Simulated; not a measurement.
**C₂H₃GaZn (SMILES [CH]1=[CH][Ga+][ZnH-]1): density, localisation and related maps**

Input file:

```
crystal:
  periodic: [false, false, false]
  atoms:
    - {symbol: C, position_ang: [-1.372086, 2.827286, -1.011989]}
    - {symbol: C, position_ang: [-0.362170, 3.516702, -1.557623]}
    - {symbol: Ga, position_ang: [0.604732, 3.514475, 0.199219]}
    - {symbol: Zn, position_ang: [-1.635852, 2.139856, 0.876165]}
    - {symbol: H, position_ang: [-2.308374, 1.434896, 2.084469]}
    - {symbol: H, position_ang: [-2.261311, 2.528158, -1.591295]}
    - {symbol: H, position_ang: [-0.323324, 3.839971, -2.600016]}
basis:
  gaussian:
    orbitals: def2-TZVPD
hamiltonian:
  xc: pbe0
output:
  forces: true
  orbitals: {seedname: orbitals}
```

Command:

```sh
dft run input.yaml --threads 2 --pin off --max-ram 4350MiB --events-out events.jsonl --progress --plain --runs-dir runs
```

Geometry: PBE0-D3(BJ)/pcseg-1.

All numbers below come from an electronic-structure code, the program, isolated molecule in a Gaussian basis; Kohn-Sham density functional theory, functional PBE0.

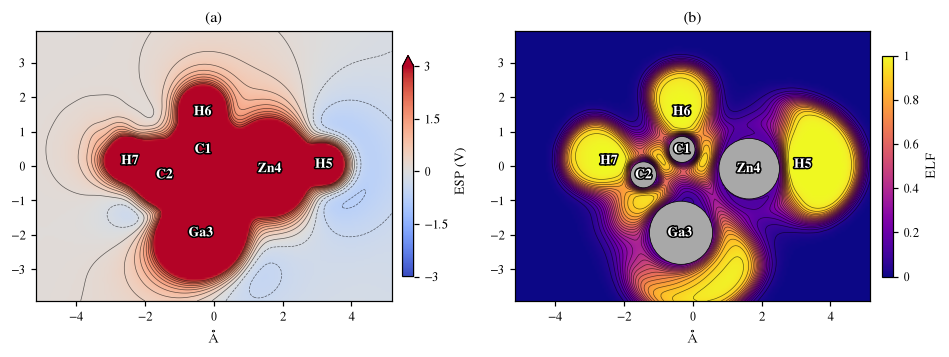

Figure 1. (a) molecular electrostatic potential; (b) ELF on the molecular plane. Grey discs cover the atomic cores in the ELF map.

What does the map show?

Answer. The plane passes through C, Ga, Zn and H nuclei. C–C (1.34 Å): the ELF peaks at about 0.90 between the atoms: a multiple bond. C–Ga (2.01 Å): the ELF peaks at about 0.85 in the valence shell of C, 0.7 Å from its nucleus, and is about 0.45 at the midpoint. C–Zn (2.03 Å): the ELF peaks at about 0.90 in the valence shell of C, 0.7 Å from its nucleus, and is about 0.40 at the midpoint. C–H (1.09 Å): the ELF climbs to about 1 towards the hydrogen, as it does in any bond to H (a covalent bond by its length). Zn–H (1.55 Å): the ELF climbs to about 1 towards the hydrogen. Outside the dense part of the molecule the potential is most negative (−0.7 V) near H5.

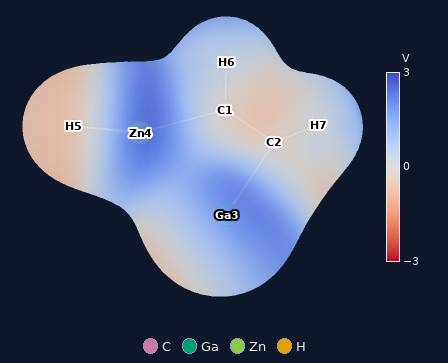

Figure 2. The molecular electrostatic potential painted on the density surface at 0.004 e/bohr³, seen across its widest extent; red is negative and blue positive.

Which sites attract a positive test charge, and which a negative one?

Answer. A positive charge is drawn to the negative regions and a negative charge to the positive ones. The most negative region (about −0.7 V, or −16 kcal/mol for a unit charge) lies over H5, the most positive (about +2.4 V, or +55 kcal/mol for a unit charge) over Zn4.

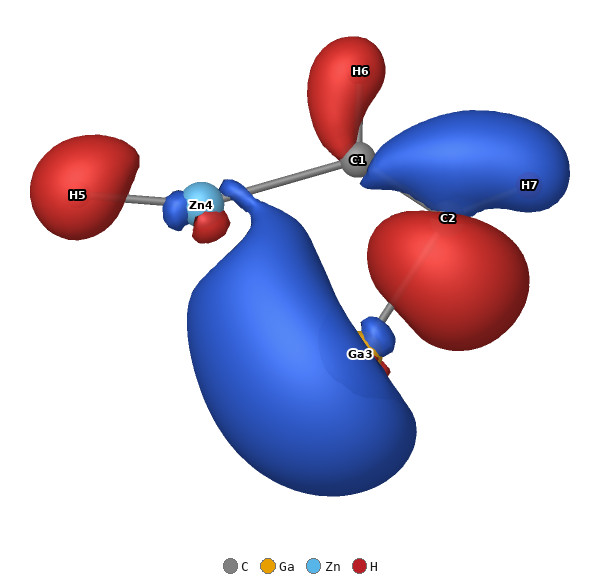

Figure 3. One frontier orbital at ±0.1 Å⁻³ᐟ² (red and blue are the two phases), seen across its widest extent.

Which orbital is it: HOMO or LUMO?

Answer. The HOMO, at −6.28 eV. It lies mainly on Ga3 (45 %), C2 (25 %) and Zn4 (10 %); it is symmetric in the molecular plane (an in-plane orbital: σ, lone-pair or in-plane π type).

The run behind this (7 atoms in its input) took 17 s on 2 threads of Intel Xeon at 2.5 GHz (Skylake/Cascade Lake). The host was shared, so the time is rough. The program was a development build.
